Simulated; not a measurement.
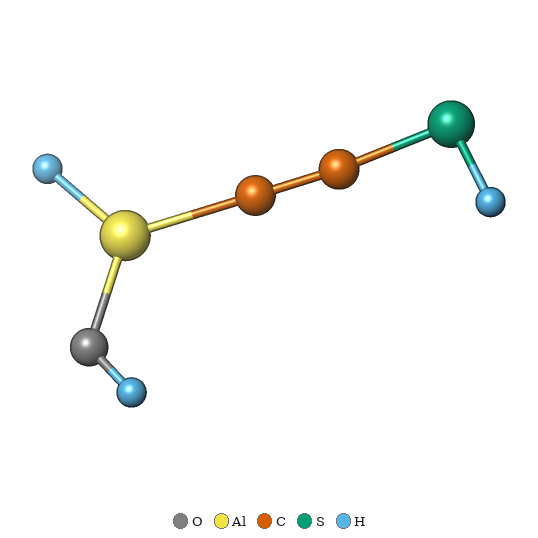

Starting geometry of the run.

Input:

```yaml
crystal:
  periodic: [false, false, false]
  atoms:
    - {symbol: O, position_ang: [-0.204278, 2.567627, -0.587289]}
    - {symbol: Al, position_ang: [0.854638, 1.250648, -0.674114]}
    - {symbol: C, position_ang: [0.306781, -0.441689, -0.014807]}
    - {symbol: C, position_ang: [-0.038824, -1.532058, 0.408276]}
    - {symbol: S, position_ang: [-0.382175, -3.077551, 0.948686]}
    - {symbol: H, position_ang: [-1.083683, 2.509732, -0.217591]}
    - {symbol: H, position_ang: [2.269740, 1.492974, -1.308078]}
    - {symbol: H, position_ang: [-1.629999, -2.826883, 1.389318]}
basis:
  gaussian: {orbitals: def2-SVP}
magnetization: {spin_polarized: true, initial_magnetization: 0}
hamiltonian: {xc: {name: revPBE}}
md: {timestep: 0.5 fs, n_steps: 20, ensemble: nvt_langevin, temperature: 1000, initial_velocities: maxwell_boltzmann, friction: 0.01, seed: 783}
```

It was started with:

```sh
dft run in.yaml --threads 2 --pin off --events-out ev --progress --plain --max-ram 4352MiB
```

Result (its end):

```
mean field -21588.09969084 eV, -793.3480306989 hartree, gradient 2.6e-5 eV, S^2 0.000000; 0 other end points of the search recorded, 0 dependent functions left out
the calculation of the forces begins
reference -21588.09973946 eV, -793.3480324855 hartree; 26, 26 occupied and 67, 67 virtual orbitals, 1031 factors
1031 factors; their error is unknown
mean field -21588.09969084 eV, -793.3480306989 hartree, gradient 2.5e-5 eV, S^2 0.000000; 1 other end points of the search recorded, 0 dependent functions left out
the calculation of the forces begins
reference -21588.09973946 eV, -793.3480324855 hartree; 26, 26 occupied and 67, 67 virtual orbitals, 1031 factors
md step    20: t =    10.00 fs  T =   510.0 K  F+E_penalty+E_count = -21588.09969084 eV  E_kin = 0.527376 eV  (35 SCF iters)
Total energy: -21588.09973946 eV, -793.3480324855 hartree
Atom 0 at    -0.203652     2.596442    -0.548122 Å, force     0.846784     0.550928    -0.868863 eV/Å
Atom 1 at     0.888581     1.324069    -0.745950 Å, force    -0.226425    -1.688540     1.183022 eV/Å
Atom 2 at     0.296616    -0.431217     0.107286 Å, force    -0.068802    -1.113986    -0.349887 eV/Å
Atom 3 at    -0.069780    -1.620104     0.417824 Å, force     0.516821     4.198199    -1.046380 eV/Å
Atom 4 at    -0.403370    -3.114522     0.947929 Å, force    -1.700712    -2.626541     0.857520 eV/Å
Atom 5 at    -0.975244     2.745775    -0.028109 Å, force    -1.130402     0.054799     0.673558 eV/Å
Atom 6 at     2.345606     1.645380    -1.272322 Å, force    -0.056772    -0.083240    -0.174609 eV/Å
Atom 7 at    -1.888696    -3.272296     1.043170 Å, force     1.819508     0.708382    -0.274360 eV/Å
Dipole moment:    -0.400383    -0.059319     0.050882 e Å
```

The calculation finished and met its thresholds.

Timing: the run behind this (8 atoms in its input) took 47 s on 2 threads of Arm Neoverse V1. The host was shared, and the program was a development build.
